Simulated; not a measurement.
## SrNi$_{3}$: a failed or faulty run and its cure

System: SrNi$_{3}$ (4 atoms in the cell).
Method of the first run: DFT, PBE, plane waves, PAW, spin-polarised.

The structure was built on a prototype by a generator; it need not be a known phase. Some settings of this run were made unusual or wrong on purpose. Text and figures count atoms from 1; the logs count them from 0 in places.

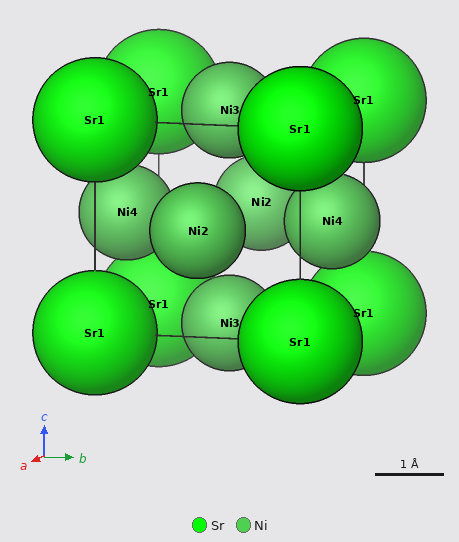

The structure (spheres-only view of the cell of the calculation, seen slightly off an axis; atoms are numbered from 1 in the order of the input). An atom can appear more than once, as a periodic image.

## The input, the first run
```yaml
crystal:
  lattice:
    - [3.19571718, 0.0, 0.0]
    - [0.0, 3.19571718, 0.0]
    - [0.0, 0.0, 3.19571718]
  atoms:
    - { symbol: Sr, position: [0.0, 0.0, 0.0] }
    - { symbol: Ni, position: [0.0, 0.5, 0.5], spin: 0.8 }
    - { symbol: Ni, position: [0.5, 0.5, 0.0], spin: 0.8 }
    - { symbol: Ni, position: [0.5, 0.0, 0.5], spin: 0.8 }
basis:
  ecutwfc: 420
  ecutrho_ratio: 4
kpoints:
  mp_grid: { grid: [8, 8, 8] }
hamiltonian:
  xc: pbe
scf:
  occupations: { method: gaussian, width: 0.05 }
  max_iter: 60
output:
  forces: true
  stress: true
magnetization:
  spin_polarized: true
```

Launched with:
```bash
dft run input.yaml --threads 2 --pin off --max-ram 2662MiB --backend cpu --events-out ev --progress --plain --runs-dir out
```

Hardware: 2 threads of Arm Neoverse V2, 24 GiB of memory available, shared host.

## Output, shortened to warnings, some set-up lines, iterations and results (the first run)
```
WARN: the starting moments were not kept: the SCF closed with an absolute magnetisation of 3.5e-5 μB, where they sum to 2.4 μB in size (3 sites). That is at most 0.1 of that sum. Measured as dr2_m measures the in/out step, that magnetisation stands 1.1e-9 eV from none, at or under the dr2_threshold of 1.0e-7 eV: it is no larger than a step whose dr2_m would equal this threshold. The system may …
Basis set: ecut = 420 eV, 619 PW (Γ), exchange–correlation on 48×48×48 points (8 copies of the dense FFT grid, shifted against one another)
Symmetry: 48 space group operations
k-points: 35 of 512
Initial density: superposition of atomic densities (chi_scale 0.1, normalization cell, long waves kept (reshape's long-wave potential 0.00 eV rms))
[...]
SCF iter   1: F=—  HF=-21047.001186 eV  |F-HF|=—  |Δ(HF+E_count)|=         —  Δρ=2.65e-1 (↑2.65e-1 ↓8.78e-2)  dr2=2.52e1  dr2_m=2.98e0  M=0.239 μB ∫|m|=0.304 μB  β_m=0.30  …
SCF iter   2: F=—  HF=-21038.750417 eV  |F-HF|=—  |Δ(HF+E_count)|=    8.25e0  Δρ=6.86e-2 (↑4.02e-2 ↓6.86e-2)  dr2=4.96e-1  dr2_m=6.35e-1  M=0.645 μB ∫|m|=0.747 μB  β_m=0.30  …
SCF iter   3: F=—  HF=-21042.323088 eV  |F-HF|=—  |Δ(HF+E_count)|=    3.57e0  Δρ=5.14e-2 (↑2.09e-2 ↓5.14e-2)  dr2=3.74e-1  dr2_m=2.49e-1  M=0.710 μB ∫|m|=0.809 μB  β_m=0.58  …
SCF iter   4: F=—  HF=-21048.488577 eV  |F-HF|=—  |Δ(HF+E_count)|=    6.17e0  Δρ=6.82e-2 (↑2.91e-2 ↓6.82e-2)  dr2=2.03e0  dr2_m=1.32e-1  M=0.455 μB ∫|m|=0.545 μB  β_m=0.63  …
SCF iter   5: F=—  HF=-21048.784393 eV  |F-HF|=—  |Δ(HF+E_count)|=   2.96e-1  Δρ=4.51e-2 (↑2.28e-2 ↓4.51e-2)  dr2=9.93e-1  dr2_m=4.28e-2  M=0.420 μB ∫|m|=0.485 μB  β_m=0.89  …
[... 8 lines ...]
SCF iter  14: F=—  HF=-21049.386619 eV  |F-HF|=—  |Δ(HF+E_count)|=   6.42e-9  Δρ=7.45e-6 (↑7.45e-6 ↓1.49e-6)  dr2=1.27e-8  dr2_m=3.94e-9  M=0.000 μB ∫|m|=0.000 μB  β_m=0.78  …
SCF iter  15: F=—  HF=-21049.386619 eV  |F-HF|=—  |Δ(HF+E_count)|=  5.20e-10  Δρ=2.76e-6 (↑2.76e-6 ↓1.76e-6)  dr2=2.78e-10  dr2_m=1.51e-9  M=0.000 μB ∫|m|=0.000 μB  β_m=0.89  …
SCF iter  16: F=—  HF=-21049.386619 eV  |F-HF|=—  |Δ(HF+E_count)|=  2.04e-10  Δρ=4.51e-7 (↑4.51e-7 ↓7.55e-8)  dr2=4.35e-11  dr2_m=1.48e-11  M=-0.000 μB ∫|m|=0.000 μB  …
SCF iter  17: F=-21049.386619 eV  HF=-21049.386619 eV  |F-HF|=0.00e0  |Δ(HF+E_count)|=    0.00e0  Δρ=1.39e-7 (↑1.39e-7 ↓8.24e-8)  dr2=8.39e-13  dr2_m=3.57e-12  M=-0.000 μB …
SCF 1 converged in 17 iterations: F = -21049.386619 eV  dr2 = 8.39e-13
WARN: the starting moments were not kept: the SCF closed with an absolute magnetisation of 3.5e-5 μB, where they sum to 2.4 μB in size (3 sites). That is at most 0.1 of that sum. Measured as dr2_m measures the in/out step, that magnetisation stands 1.1e-9 eV from none, at or under the dr2_threshold …
SCF converged after 17 iterations
Magnetization: -0.0000 μB (32.0000 up, 32.0000 down)
Absolute magnetization: 0.0000 μB (∫|ρ↑−ρ↓|, with the PAW one-centre terms)
Spin contamination: 0.0000 ħ² per cell (⟨S²⟩ above its minimum at these occupations)
Per-site moments (μB) at R_I (Å): [(4.848146422991752e-7, 0.9321317316020946), (-1.110780058668487e-5, 0.9321317316020946), (-1.1107800586601204e-5, 0.9321317316020946), (-1.1107800586298924e-5, 0.9321317316020946)]
Free energy (F): -21049.386619 eV
Harris-Foulkes:  -21049.386619 eV  (|F-HF|=0.00e0)
Internal energy: -21049.380537 eV  (E = F + TS)
E sigma→0 (E₀):  -21049.383578 eV
Entropy (-TS):   -0.006082 eV (-1.521 meV/atom)
Fermi energy:    29.085373 eV
--- Per-component energies (eV) ---
  E_band       = -185.596082
  E_kinetic    = 1173.770631
  E_local      = -9647.214971  (includes V_loc(G=0)·N_el)
  E_nonlocal   = 2141.381037
  E_hartree    = 4162.065191
  E_xc         = -451.402301
  E_vxc        = -522.585448  (∫ρ·V_xc dr)
[...]
```

**What should be changed in this input?**

A setting was made wrong on purpose: a lattice far too small (`crystal.lattice`). The atoms are squeezed together and the pressure is enormous. The program still converged, but the numbers can't be taken as results for the intended system. The program warns: some starting moments were not kept.

A run of the same system that converges differs from this input as follows (lines with − go, lines with + come):
```diff
-    - [3.19571718, 0.0, 0.0]
-    - [0.0, 3.19571718, 0.0]
-    - [0.0, 0.0, 3.19571718]
+    - [4.2073943815, 0.0, 0.0]
+    - [0.0, 4.2073943815, 0.0]
+    - [0.0, 0.0, 4.2073943815]
-  max_iter: 60
+  eigenvalues: true
+  populations: true
```

## Output, shortened to warnings, some set-up lines, iterations and results (the second run)
```
Basis set: ecut = 420 eV, 1419 PW (Γ), exchange–correlation on 60×60×60 points (8 copies of the dense FFT grid, shifted against one another)
Symmetry: 48 space group operations
k-points: 35 of 512
Initial density: superposition of atomic densities (chi_scale 0.1, normalization cell, long waves kept (reshape's long-wave potential 0.00 eV rms))
[...]
SCF iter   1: F=—  HF=-21060.264339 eV  |F-HF|=—  |Δ(HF+E_count)|=         —  Δρ=5.19e-2 (↑5.01e-2 ↓5.19e-2)  dr2=6.60e0  dr2_m=5.20e-2  M=1.843 μB ∫|m|=2.346 μB  β_m=0.30  …
SCF iter   2: F=—  HF=-21058.270762 eV  |F-HF|=—  |Δ(HF+E_count)|=    1.99e0  Δρ=3.20e-2 (↑1.37e-2 ↓3.20e-2)  dr2=8.41e-1  dr2_m=1.05e-1  M=1.585 μB ∫|m|=2.006 μB  β_m=0.28  …
SCF iter   3: F=—  HF=-21059.069365 eV  |F-HF|=—  |Δ(HF+E_count)|=   7.99e-1  Δρ=2.58e-2 (↑9.64e-3 ↓2.58e-2)  dr2=5.04e-1  dr2_m=1.02e-1  M=1.494 μB ∫|m|=1.935 μB  β_m=0.14  …
SCF iter   4: F=—  HF=-21059.641817 eV  |F-HF|=—  |Δ(HF+E_count)|=   5.72e-1  Δρ=2.49e-2 (↑8.15e-3 ↓2.49e-2)  dr2=4.06e-1  dr2_m=1.01e-1  M=1.377 μB ∫|m|=1.842 μB  β_m=0.12  …
SCF iter   5: F=—  HF=-21060.341312 eV  |F-HF|=—  |Δ(HF+E_count)|=   6.99e-1  Δρ=1.38e-2 (↑8.90e-3 ↓1.38e-2)  dr2=1.82e-1  dr2_m=5.60e-2  M=1.304 μB ∫|m|=1.793 μB  β_m=0.45  …
[... 5 lines ...]
SCF iter  11: F=—  HF=-21061.271825 eV  |F-HF|=—  |Δ(HF+E_count)|=   7.53e-7  Δρ=4.56e-5 (↑1.19e-5 ↓4.56e-5)  dr2=1.83e-6  dr2_m=2.47e-7  M=1.075 μB ∫|m|=1.480 μB  β_m=0.97  …
SCF iter  12: F=—  HF=-21061.271825 eV  |F-HF|=—  |Δ(HF+E_count)|=   4.66e-7  Δρ=2.59e-5 (↑1.17e-5 ↓2.59e-5)  dr2=8.11e-7  dr2_m=3.64e-8  M=1.075 μB ∫|m|=1.480 μB  β_m=0.98  …
SCF iter  13: F=—  HF=-21061.271825 eV  |F-HF|=—  |Δ(HF+E_count)|=   1.66e-8  Δρ=4.77e-6 (↑2.71e-6 ↓4.77e-6)  dr2=3.34e-8  dr2_m=8.33e-10  M=1.075 μB ∫|m|=1.480 μB  β_m=0.89  …
SCF iter  14: F=-21061.271825 eV  HF=-21061.271825 eV  |F-HF|=1.08e-9  |Δ(HF+E_count)|=   6.96e-9  Δρ=1.14e-6 (↑8.04e-7 ↓1.14e-6)  dr2=1.50e-9  dr2_m=6.94e-11  M=1.075 μB …
SCF 1 converged in 14 iterations: F = -21061.271825 eV  dr2 = 1.50e-9
SCF converged after 14 iterations
Magnetization: 1.0747 μB (32.5373 up, 31.4627 down)
Absolute magnetization: 1.4807 μB (∫|ρ↑−ρ↓|, with the PAW one-centre terms)
Spin contamination: 0.0289 ħ² per cell (⟨S²⟩ above its minimum at these occupations)
Per-site moments (μB) at R_I (Å): [(-0.030766679541380855, 1.2272193030424925), (0.41116980056469243, 1.2272193030424925), (0.4111698005646921, 1.2272193030424925), (0.411169800564693, 1.2272193030424925)]
Free energy (F): -21061.271825 eV
Harris-Foulkes:  -21061.271825 eV  (|F-HF|=1.08e-9)
Internal energy: -21061.265596 eV  (E = F + TS)
E sigma→0 (E₀):  -21061.268710 eV
Entropy (-TS):   -0.006230 eV (-1.557 meV/atom)
Fermi energy:    10.799840 eV
--- Per-component energies (eV) ---
  E_band       = -1254.208913
  E_kinetic    = 1092.896087
  E_local      = -13742.161519  (includes V_loc(G=0)·N_el)
  E_nonlocal   = 2134.885394
  E_hartree    = 5700.151078
  E_xc         = -420.457602
  E_vxc        = -480.127877  (∫ρ·V_xc dr)
  E_paw        = -7607.320165  (= ΣΔE_a)
  E_vpaw       = -1660.000589  (= ΣTr[D̂ρ^β])
  E_aug_tail   = 0.001588  (compensation charges beyond the density's cutoff)
  E_ewald      = -8219.260456
  E_smearing   = -0.006230  (= −TS)
  E_closure    = -0.000000  (closes the sum)
  Σ components = -21061.271825   (vs F -21061.271825, Δ=0.00e0)
--- Forces (eV/Å), atoms counted from 1 ---
  atom   1  Sr     0.00000000     0.00000000     0.00000000
  atom   2  Ni     0.00000000     0.00000000     0.00000000
  atom   3  Ni     0.00000000     0.00000000    -0.00000000
  atom   4  Ni     0.00000000    -0.00000000     0.00000000
  max |Σ_I F_I| component: 7.42e-29 eV/Å
--- Stress (GPa, compression-positive) ---
       -8.358890       0.000000       0.000000
        0.000000      -8.358890       0.000000
        0.000000       0.000000      -8.358890
  P = ⅓ Tr σ = -8.3589 GPa (-83.589 kbar)
--- Löwdin populations: 4 sites ---
  site symbol       q [e]    m [muB]
     0     Sr      8.7966     0.0062
     1     Ni     18.0502     0.3976
     2     Ni     18.0502     0.3976
     3     Ni     18.0502     0.3976
  spilling = 0.016448 (of n_electrons = 64.000000)
```

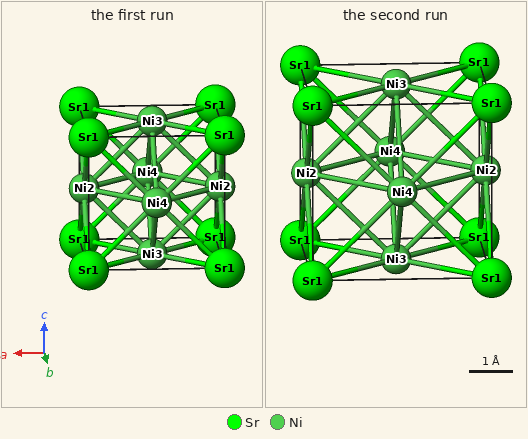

The two input geometries at one scale (ball-and-stick view of the cell of the calculation, seen at an oblique angle). No atom moves by more than 0.005 Å relative to the cell. The volume changes by +128.2 %, with a = b = c 3.196 → 4.207 Å (+31.7 %). Among the contacts that change: Ni2–Ni3 2.260 → 2.975 Å, Sr1–Ni2 2.260 → 2.975 Å.

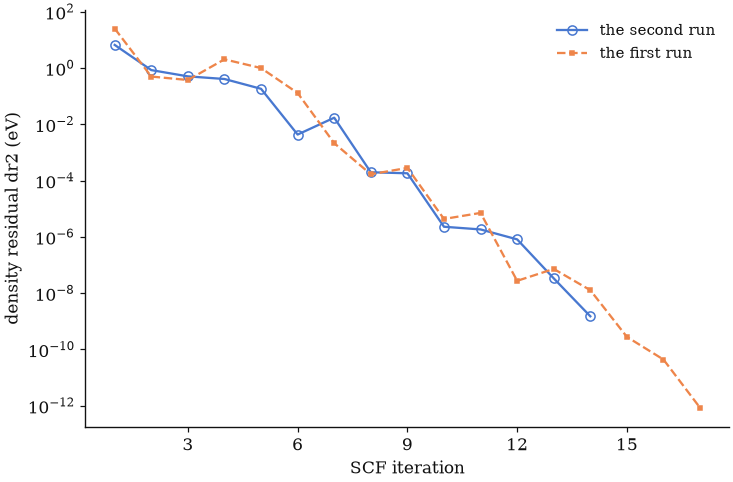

Convergence of the two runs: density residual dr2 against the SCF iteration. The second run takes 14 iterations in all, and the first run takes 17.

## The two runs side by side

```tsv
quantity	the first run	the second run
outcome	converged	converged
free energy per atom (eV)	−5262.3467	−5265.3180
energy per atom, smearing taken to zero (eV)	−5262.3459	−5265.3172
gap on the mesh (eV)	–	0.00
net moment of the cell (μB)	0.00	1.07
absolute moment of the cell (μB)	0.00	1.48
pressure (GPa)	234.11	−8.36
volume per atom (Å³)	8.16	18.62
largest force (eV/Å)	0.000	0.000
SCF iterations	17	14
irreducible k-points	35	35
plane waves at Γ	619	1419
wall time (shared host)	4.8 s	9.2 s
```

With the same functional and potentials, the second run lies 2971.3 meV per atom lower. The net moment of the cell goes from 0.00 to 1.07 μB. The pressure goes from 234.11 to −8.36 GPa. The volume per atom goes from 8.16 to 18.62 Å³. The SCF takes 14 iterations against 17. The plane waves at Γ go from 619 to 1419. On the same kind of shared host the second run took about 1.9 times as long.

Notes on the second run: The cell is under a tension of 8.4 GPa at this level, so it is not at its equilibrium volume.
